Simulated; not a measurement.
# States layer by layer in B/Ag(100)

The density of states of B/Ag(100), projected onto the atoms of each layer (PBE, 5 × 5 k-points in the plane). Symbols along the top name the layers, the dashed line is the Fermi level. The brightest or darkest 1 % of values share one colour.

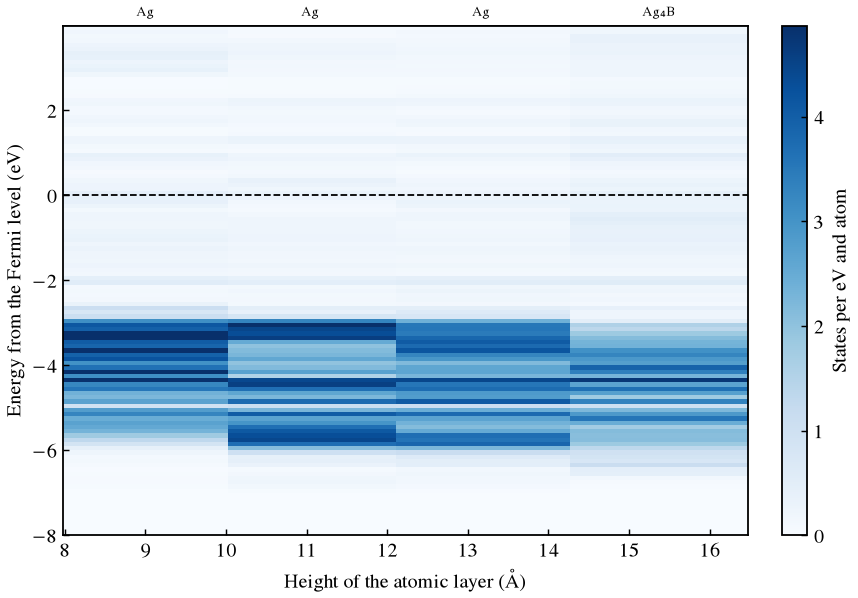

The filled Ag₄B states in this window gather around −4.2 eV: 50 % of them lie within 0.75 eV of it. Within 1 eV of the Fermi level the Ag₄B layer at 15.4 Å has the most states, 0.34 per eV and atom, and the Ag layer at 13.2 Å the fewest, 0.19. There is one B atom to 33.5 Å² of surface. B sits on the upper face alone, in hollows; whether it would rather sit elsewhere isn't told here. The lower face is bare.

Values given without a source come from calculations.

Run time: 3 min on 4 threads of Arm Neoverse V2, shared host (relaxation of atoms and DOS, PBE, Ag16B, 17 atoms, k-mesh 5×5×1, cutoff 420 eV).
